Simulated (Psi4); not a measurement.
# Excited-state calculation of C5H6

- system: C5H6
- method: TDA (PBE)/cc-pVDZ, RKS (Psi4 1.11)

The geometry comes from this level: PBE0-D4/def2-TZVP.

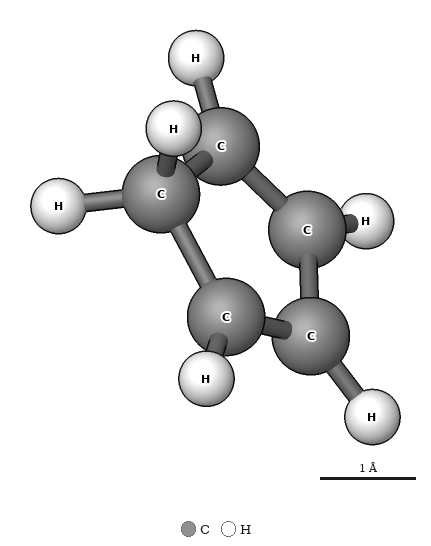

*The structure as given in the input (ball-and-stick view, seen at a tilt).*

Bond lengths as drawn: C–C 1.34 to 1.49 Å and C–H 1.08 to 1.10 Å.

## Input file (job.py)
```python
import psi4

psi4.set_memory(1600000000)
psi4.set_num_threads(1)
psi4.core.set_output_file('run.log', False)

m = psi4.geometry("""
0 1
C     -2.25047484     0.82316470    -0.47847865
C     -1.37572062     0.02910178     1.76576009
C      1.31524938    -0.76496114     1.47738788
C      1.84418373    -0.30613563    -1.25477815
C     -0.24453056     0.61491688    -2.35988998
H     -4.13755535     1.51310371    -0.86152614
H     -2.40996773    -0.04459754     3.52641792
H      1.59776344    -2.75314199     1.99933024
H      2.58155486     0.32711159     2.70608781
H      3.64263608    -0.67501017    -2.15164217
H     -0.43955030     1.12911136    -4.33011844
units au
symmetry c1
""")

options = {'basis': 'cc-pVDZ', 'puream': True, 'scf_type': 'pk', 'dft_radial_points': 35, 'dft_spherical_points': 110, 'save_jk': True}
psi4.set_options(options)

from psi4.driver.procrouting.response.scf_response import tdscf_excitations
energy_value, wavefunction = psi4.energy('pbe', return_wfn=True)
states = tdscf_excitations(wavefunction, states=4, tda=True)
for k, s in enumerate(states, 1):
    print(f"root {k}: {s['EXCITATION ENERGY'] * 27.211386:.4f} eV  f = {s['OSCILLATOR STRENGTH (LEN)']:.4f}  {s['SYMMETRY']}")
print(f'total energy {energy_value:.8f} hartree = {energy_value * 27.211386:.5f} eV')
```

Command:
```bash
python job.py
```

## Log
```
=> Loading Basis Set <=

    Name: CC-PVDZ
    Role: ORBITAL
    Keyword: BASIS

         ---------------------------------------------------------
                                   SCF
                              RKS Reference
                        1 Threads,   1525 MiB Core
         ---------------------------------------------------------

  ==> Geometry <==

    Molecular point group: c1
    Full point group: C1

    Geometry (in Bohr), charge = 0, multiplicity = 1:

       Center              X                  Y                   Z               Mass
    ------------   -----------------  -----------------  -----------------  -----------------
         C           -2.133980423123     0.758881993137    -0.337601841208    12.000000000000
         C           -1.259226203123    -0.035180926863     1.906636898792    12.000000000000
         C            1.431743796877    -0.829243846863     1.618264688792    12.000000000000
         C            1.960678146877    -0.370418336863    -1.113901341208    12.000000000000
         C           -0.128036143123     0.550634173137    -2.219013171208    12.000000000000
         H           -4.021060933123     1.448821003137    -0.720649331208     1.007825032230
         H           -2.293473313123    -0.108880246863     3.667294728792     1.007825032230
         H            1.714257856877    -2.817424696863     2.140207048792     1.007825032230
         H            2.698049276877     0.262828883137     2.846964618792     1.007825032230
         H            3.759130496877    -0.739292876863    -2.010765361208     1.007825032230
         H           -0.323055883123     1.064828653137    -4.189241631208     1.007825032230

  Running in c1 symmetry.

  Rotational constants: A =      0.28529  B =      0.27778  C =      0.14447 [cm^-1]
  Rotational constants: A =   8552.69299  B =   8327.53412  C =   4331.10423 [MHz]
  Nuclear repulsion =  157.413912428187189

  Charge       = 0
  Multiplicity = 1
  Electrons    = 36
  Nalpha       = 18
  Nbeta        = 18

  ==> Algorithm <==

  SCF Algorithm Type is PK.
  DIIS enabled.
  MOM disabled.
  Fractional occupation disabled.
  Guess Type is SAD.
  Energy threshold   = 1.00e-06
  Density threshold  = 1.00e-06
  Integral threshold = 1.00e-12

  ==> Primary Basis <==

  Basis Set: CC-PVDZ
    Blend: CC-PVDZ
    Number of shells: 48
    Number of basis functions: 100
    Number of Cartesian functions: 105
    Spherical Harmonics?: true
    Max angular momentum: 2

  ==> DFT Potential <==

   => LibXC <=

    Version 7.1.2

   => Composite Functional: PBE <=

    PBE GGA Exchange-Correlation Functional

    Deriv               =              1
    GGA                 =           TRUE
    Meta                =          FALSE

    Exchange Hybrid     =          FALSE
    MP2 Hybrid          =          FALSE

   => Exchange Functionals <=

    1.0000     XC_GGA_X_PBE

   => Correlation Functionals <=

    1.0000     XC_GGA_C_PBE

   => LibXC Density Thresholds  <==

    XC_GGA_C_PBE:  1.00E-12
    XC_GGA_X_PBE:  1.00E-15

   => Molecular Quadrature <=

    Radial Scheme          =       TREUTLER
    Pruning Scheme         =           NONE
    Nuclear Scheme         =       TREUTLER

    Blocking Scheme        =         OCTREE
    BS radius alpha        =              1
    Pruning alpha          =              1
    Radial Points          =             35
    Spherical Points       =            110
    Total Points           =          40542
    Total Blocks           =            390
    Max Points             =            251
    Max Functions          =            100
    Weights Tolerance      =       1.00E-15

  ==> Integral Setup <==

  Using in-core PK algorithm.
   Calculation information:
      Number of atoms:                  11
      Number of AO shells:              48
      Number of primitives:            140
      Number of atomic orbitals:       105
      Number of basis functions:       100

      Integral cutoff                 1.00e-12
      Number of threads:                 1

  Performing in-core PK
  Using 25507550 doubles for integral storage.
  We computed 689402 shell quartets total.
  Whereas there are 692076 unique shell quartets.

  ==> DiskJK: Disk-Based J/K Matrices <==

    J tasked:                  Yes
    K tasked:                   No
    wK tasked:                  No
    Memory [MiB]:             1029
    Schwarz Cutoff:          1E-12

  Cached 100.0% of DFT collocation blocks in 0.112 [GiB].

  Minimum eigenvalue in the overlap matrix is 1.1397180837E-03.
  Reciprocal condition number of the overlap matrix is 1.8758805190E-04.
    Using symmetric orthogonalization.

  ==> Pre-Iterations <==

  SCF Guess: Superposition of Atomic Densities via on-the-fly atomic UHF (no occupation information).

   -------------------------
    Irrep   Nso     Nmo
   -------------------------
     A        100     100
   -------------------------
    Total     100     100
   -------------------------

  ==> Iterations <==

                        Total Energy        Delta E     RMS |[F,P]|

   @RKS iter SAD:  -193.53992298124311   -1.93540e+02   0.00000e+00
   @RKS iter   1:  -193.33036625162003    2.09557e-01   9.20624e-03 ADIIS/DIIS
   @RKS iter   2:  -192.58459323063522    7.45773e-01   1.49985e-02 ADIIS/DIIS
   @RKS iter   3:  -193.84448618751065   -1.25989e+00   7.91463e-04 ADIIS/DIIS
   @RKS iter   4:  -193.84475674244857   -2.70555e-04   7.34359e-04 ADIIS/DIIS
   @RKS iter   5:  -193.84684030783703   -2.08357e-03   4.14551e-04 ADIIS/DIIS
   @RKS iter   6:  -193.84779583955051   -9.55532e-04   1.82313e-05 DIIS
   @RKS iter   7:  -193.84779706137888   -1.22183e-06   1.20203e-05 DIIS
   @RKS iter   8:  -193.84779777207126   -7.10692e-07   7.87203e-07 DIIS
  Energy and wave function converged.

  ==> Post-Iterations <==

   Electrons on quadrature grid:
      Ntotal   =   35.9988051630 ; deviation = -1.195e-03

    Orbital Energies [Eh]
    ---------------------

    Doubly Occupied:

       1A     -9.899919     2A     -9.887685     3A     -9.887565
       4A     -9.886693     5A     -9.886675     6A     -0.781034
       7A     -0.634810     8A     -0.633310     9A     -0.490867
      10A     -0.470943    11A     -0.459366    12A     -0.388893
      13A     -0.344792    14A     -0.326326    15A     -0.313526
      16A     -0.311511    17A     -0.265231    18A     -0.189639

    Virtual:

      19A     -0.044668    20A      0.045790    21A      0.052448
      22A      0.085738    23A      0.097147    24A      0.111394
      25A      0.113076    26A      0.115750    27A      0.166883
      28A      0.193143    29A      0.278297    30A      0.285573
      31A      0.365321    32A      0.386059    33A      0.437988
      34A      0.440793    35A      0.445040    36A      0.479693
      37A      0.481428    38A      0.484739    39A      0.511179
      40A      0.535840    41A      0.555803    42A      0.572093
      43A      0.584629    44A      0.614778    45A      0.621713
      46A      0.626907    47A      0.650119    48A      0.667830
      49A      0.742623    50A      0.750491    51A      0.823688
      52A      0.853987    53A      0.883410    54A      0.920715
      55A      0.955843    56A      0.967923    57A      1.001061
      58A      1.014408    59A      1.058750    60A      1.144045
      61A      1.230957    62A      1.241474    63A      1.300293
      64A      1.300537    65A      1.430934    66A      1.432496
      67A      1.476987    68A      1.486607    69A      1.513853
      70A      1.543725    71A      1.590162    72A      1.598249
      73A      1.632419    74A      1.656843    75A      1.659311
      76A      1.686346    77A      1.702623    78A      1.711516
      79A      1.745615    80A      1.755068    81A      1.781362
      82A      1.832298    83A      1.832355    84A      1.922617
      85A      1.943567    86A      2.001940    87A      2.056178
      88A      2.100513    89A      2.124095    90A      2.180938
      91A      2.214522    92A      2.351499    93A      2.392548
      94A      2.392812    95A      2.494244    96A      2.494776
      97A      2.510231    98A      2.576902    99A      2.885669
     100A      3.187760

    Final Occupation by Irrep:
              A
    DOCC [    18 ]
    NA   [    18 ]
    NB   [    18 ]

  @RKS Final Energy:  -193.84779777207126

   => Energetics <=

    Nuclear Repulsion Energy =            157.4139124281871887
    One-Electron Energy =                -571.5831624444657564
    Two-Electron Energy =                 249.4308783207257250
    DFT Exchange-Correlation Energy =     -29.1094260765184139
    Empirical Dispersion Energy =           0.0000000000000000
    VV10 Nonlocal Energy =                  0.0000000000000000
    Total Energy =                       -193.8477977720712602

Computation Completed

Properties will be evaluated at   0.000000,   0.000000,   0.000000 [a0]

Properties computed using the SCF density matrix

 Multipole Moments:

 ------------------------------------------------------------------------------------
     Multipole            Electronic (a.u.)      Nuclear  (a.u.)        Total (a.u.)
 ------------------------------------------------------------------------------------

 L = 1.  Multiply by 2.5417464519 to convert [e a0] to [Debye]
 Dipole X            :         -0.6273934            0.7609225            0.1335291
 Dipole Y            :          0.3635066           -0.4410809           -0.0775743
 Dipole Z            :         -0.7091361            0.8601215            0.1509854
 Magnitude           :                                                    0.2159731

 ------------------------------------------------------------------------------------

	total time  =          8 seconds =       0.13 minutes

******************************************************************************************
**********                               WARNING                                **********
**********       The names of excited state variables changed between 1.5       **********
**********     and 1.6. For a quick solution, remove the symmetry specifier     **********
**********   from the variable name. For full details, see 'Notes on Psivars'   **********
**********                        in the documentation.                         **********
******************************************************************************************

         ---------------------------------------------------------
                         TDSCF excitation energies
         ---------------------------------------------------------

  ==> Options <==

     Residual threshold  : 1.0000e-04
     Initial guess       : denominators
     Reference           : RHF
     Solver type         : TDA (Davidson)

  ==> Requested Excitations <==

      4 singlet states with A symmetry

  ==> Seeking the lowest 4 singlet states with A symmetry

                         Generalized Davidson Solver

  ==> Options <==

    Max number of iterations        = 60
    Eigenvector tolerance           = 1.0000e-04
    Max number of expansion vectors = 800

  => Iterations <=
                           Max[D[value]]     Max[|R|]   # vectors
  DavidsonSolver iter   1:   2.73257e-01  1.82069e-01     16
  DavidsonSolver iter   2:   3.00194e-02  2.27219e-02     20
  DavidsonSolver iter   3:   5.31139e-04  3.39872e-03     24
  DavidsonSolver iter   4:   1.14112e-05  5.00721e-04     26
  DavidsonSolver iter   5:   2.02219e-07  8.23899e-05     28      Converged

******************************************************************************************
**********                               WARNING                                **********
**********  Length-gauge rotatory strengths are **NOT** gauge-origin invariant  **********
******************************************************************************************

                                    Excitation Energy         Total Energy        Oscillator Strength             Rotatory Strength
     #   Sym: GS->ES (Trans)        au              eV              au          au (length)    au (velocity)    au (length)    au (velocity)
    ---- -------------------- --------------- --------------- --------------- --------------- --------------- --------------- ---------------
     1        A->A (1 A)       0.20351         5.53771        -193.64429       0.1298          0.0075          0.0000         -0.0001
     2        A->A (1 A)       0.23235         6.32267        -193.61544       0.0127          0.0000          0.0001          0.0000
     3        A->A (1 A)       0.24269         6.60388        -193.60511       0.0000          0.0000         -0.0001          0.0000
     4        A->A (1 A)       0.27275         7.42202        -193.57504       0.0000          0.0000          0.0001          0.0000

Contributing excitations
Only contributions with abs(coeff) > 1.00e-01 will be printed:

Excited State    1 (1 A):   0.20351 au   223.89 nm f = 0.1298
  Sums of squares: Xssq =  1.000000e+00
     17a  ->  20a    -0.108461 ( 1.176%)
     18a  ->  19a     0.959795 (92.121%)
     18a  ->  25a    -0.138064 ( 1.906%)

Excited State    2 (1 A):   0.23235 au   196.09 nm f = 0.0127
  Sums of squares: Xssq =  1.000000e+00
     17a  ->  19a     0.742399 (55.116%)
     18a  ->  20a    -0.665740 (44.321%)

Excited State    3 (1 A):   0.24269 au   187.74 nm f = 0.0000
  Sums of squares: Xssq =  1.000000e+00
     18a  ->  21a    -0.998930 (99.786%)

Excited State    4 (1 A):   0.27275 au   167.05 nm f = 0.0000
  Sums of squares: Xssq =  1.000000e+00
     15a  ->  19a     0.989477 (97.907%)
     18a  ->  22a    -0.133742 ( 1.789%)

******************************************************************************************
**********                               WARNING                                **********
**********       The names of excited state variables changed between 1.5       **********
**********     and 1.6. For a quick solution, remove the symmetry specifier     **********
**********   from the variable name. For full details, see 'Notes on Psivars'   **********
**********                        in the documentation.                         **********
******************************************************************************************
```

## Standard output
```
root 1: 5.5377 eV  f = 0.1298  A
root 2: 6.3227 eV  f = 0.0127  A
root 3: 6.6039 eV  f = 0.0000  A
root 4: 7.4220 eV  f = 0.0000  A
total energy -193.84779777 hartree = -5274.86725 eV
```

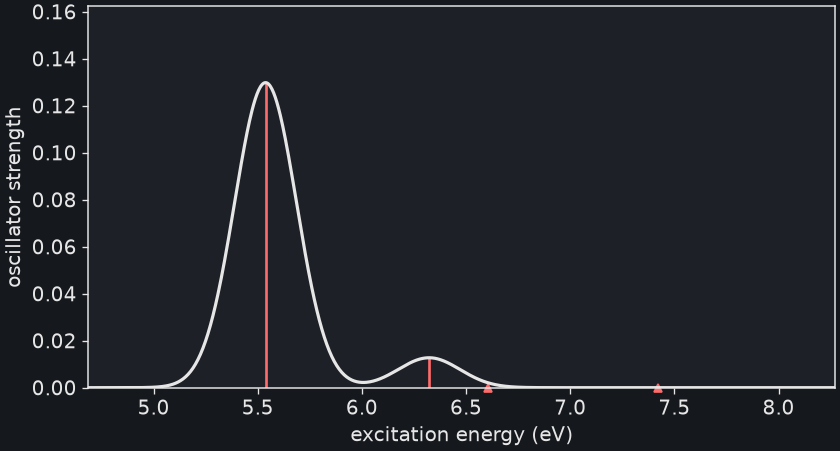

*Computed excitations as sticks (degenerate states added up, dark ones marked on the axis), with a Gaussian envelope of 0.35 eV full width at half maximum, scaled to the tallest.*

Of the 4 states the lowest lies at 5.54 eV (f = 0.130); the strongest line is at 5.54 eV, or 224 nm (f = 0.130).

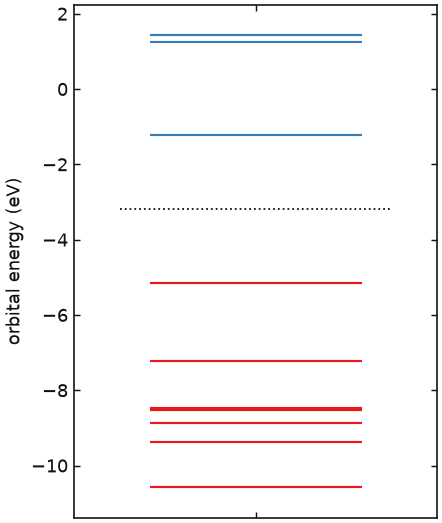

*Orbital energies near the frontier; the dotted line parts filled from empty levels, and levels within 0.02 eV of each other stand side by side.*

Highest filled −5.16 eV, lowest empty −1.22 eV, 3.94 eV apart.

## Summary

- outcome: converged
- total energy: −193.847798 hartree
- basis functions: 100
- HOMO: −5.16 eV
- LUMO: −1.22 eV
- dipole moment: 0.55 D
- lowest excitation: 5.54 eV
- hardware: 1 thread of Intel Xeon @ 2.50GHz (Skylake/Cascade Lake), 160 GiB of memory available, shared host
- wall time: 16 s
- peak memory: 0.53 GiB
